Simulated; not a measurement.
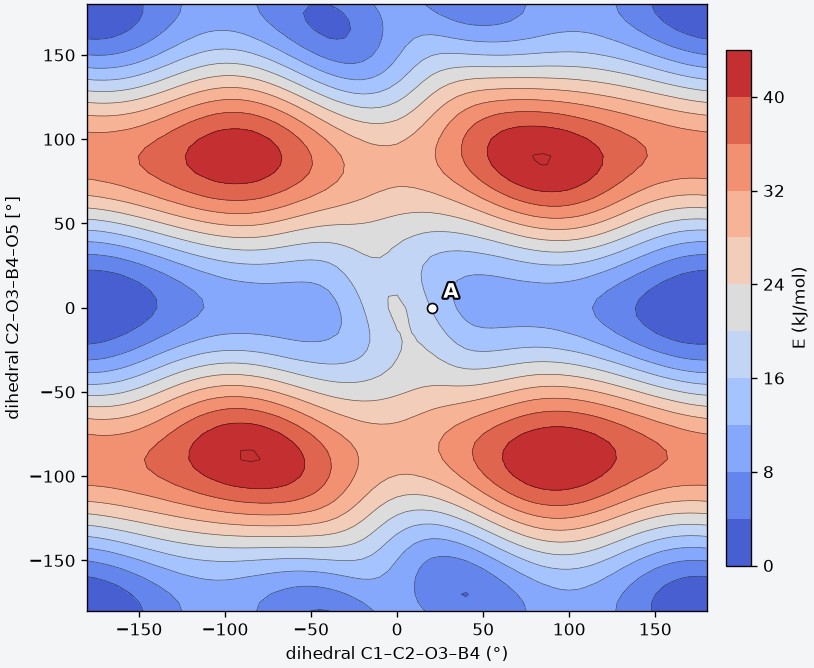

C2H5BO2, SMILES C=COBO. The first coordinate is: dihedral C1–C2–O3–B4; the second: dihedral C2–O3–B4–O5. Nothing is relaxed (all other coordinates rigid). The scan uses an 18 × 18 grid. Energies are in kJ/mol, from the lowest grid point. Level of theory: RKS B3LYP-D4/def2-SVP.

In the figure: filled contours, the point A. Between grid points the surface is interpolated.

Q: Is A at rest? If not, where is it pushed?

A: A, at dihedral C1–C2–O3–B4 = 20°, dihedral C2–O3–B4–O5 = 0°, is not a stationary point. The computed force is 0.33 kJ/mol for each degree towards larger values of dihedral C1–C2–O3–B4 and 0.15 kJ/mol for each degree towards larger values of dihedral C2–O3–B4–O5.

Timing: the run behind this (10 atoms in its input) needed 18 min (wall time) on one thread of Intel Xeon 6975P-C (Granite Rapids). The host was shared, so the time is rough. The program was a development build.
